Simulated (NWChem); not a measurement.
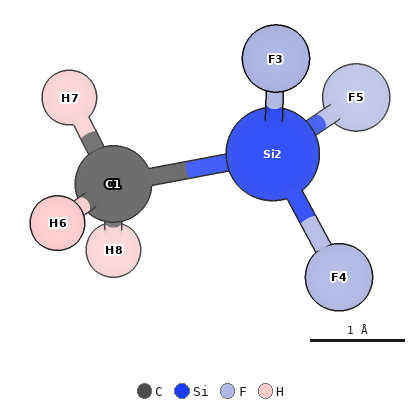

*The structure (ball-and-stick view, seen at a tilt; atoms are numbered from 1 in the order of the input).*

Bond lengths as drawn: C–H 1.09 Å, C–Si 1.83 Å and F–Si 1.58 Å.

# Run report: CH3F3Si (charge +1), single-point calculation

System: CH3F3Si, charge +1, multiplicity 2.
Method: B3LYP/6-31G*, UKS (NWChem 7.3.0).

The geometry is that of the parent species in another charge or spin state. The geometry comes from this level: PBE0-D4/def2-TZVP.

## Output
```
Total energy (eV): -17106.849552
```

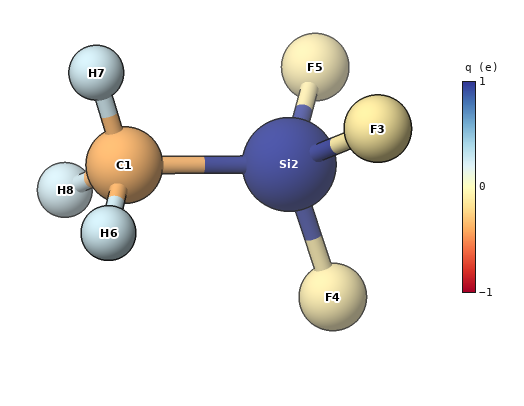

*Löwdin charges, as the colour of each atom (ball-and-stick view, seen at a tilt; atoms are numbered from 1 in the order of the input).*

By element: C −0.37, Si +0.97, F −0.12 and H +0.25 e.

This output came from the following input.

## The input
```python
from ase import Atoms
from ase.calculators.nwchem import NWChem

molecule = Atoms(['C', 'Si', 'F', 'F', 'F', 'H', 'H', 'H'], positions=[
    [-0.805300, -0.182700, 0.524000],
    [0.702800, 0.141500, -0.456400],
    [1.973400, -0.547200, 0.179200],
    [0.569400, -0.403000, -1.932400],
    [1.014000, 1.686000, -0.557800],
    [-1.002200, -1.255200, 0.579500],
    [-0.690300, 0.199900, 1.540100],
    [-1.669800, 0.303700, 0.067900],
])

calc = NWChem(
    label='mol',
    theory='dft',
    memory='2200 mb',
    basis='6-31G*',
    basispar='spherical bse',
    charge=1,
    dft={'xc': 'b3lyp', 'mult': '2', 'grid': 'xfine', 'convergence': 'energy 1e-08', 'iterations': '100', 'mulliken': None},
    task='energy',
)
molecule.calc = calc

print("Total energy (eV):", round(molecule.get_potential_energy(), 6))
```

## File mol.nwi
```
title "mol"

permanent_dir mol

scratch_dir mol

start mol

geometry units angstrom nocenter noautosym noautoz
  C  -8.0530000000000002e-01 -1.8270000000000000e-01 5.2400000000000002e-01
  Si 7.0279999999999998e-01 1.4149999999999999e-01 -4.5639999999999997e-01
  F  1.9734000000000000e+00 -5.4720000000000002e-01 1.7920000000000000e-01
  F  5.6940000000000002e-01 -4.0300000000000002e-01 -1.9323999999999999e+00
  F  1.0140000000000000e+00 1.6859999999999999e+00 -5.5779999999999996e-01
  H  -1.0022000000000000e+00 -1.2552000000000001e+00 5.7950000000000002e-01
  H  -6.9030000000000002e-01 1.9989999999999999e-01 1.5401000000000000e+00
  H  -1.6698000000000000e+00 3.0370000000000003e-01 6.7900000000000002e-02
end

charge 1

memory 2200 mb

basis spherical bse noprint
   * library 6-31G*
end

dft
  xc b3lyp
  mult 2
  grid xfine
  convergence energy 1e-08
  iterations 100
  mulliken
end

task dft energy
```

Run as:
```bash
export ASE_NWCHEM_COMMAND="nwchem PREFIX.nwi > PREFIX.nwo"
python run.py
```

## Results in brief

| quantity | value |
| --- | --- |
| outcome | converged |
| total energy | −628.665131 hartree |
| basis functions | 80 |
| ⟨S²⟩ | 0.753 |
| hardware | 1 thread of AMD EPYC (Zen 5), 16 GiB of memory available, shared host |
| wall time | 29 s |
| peak memory | 0.14 GiB |
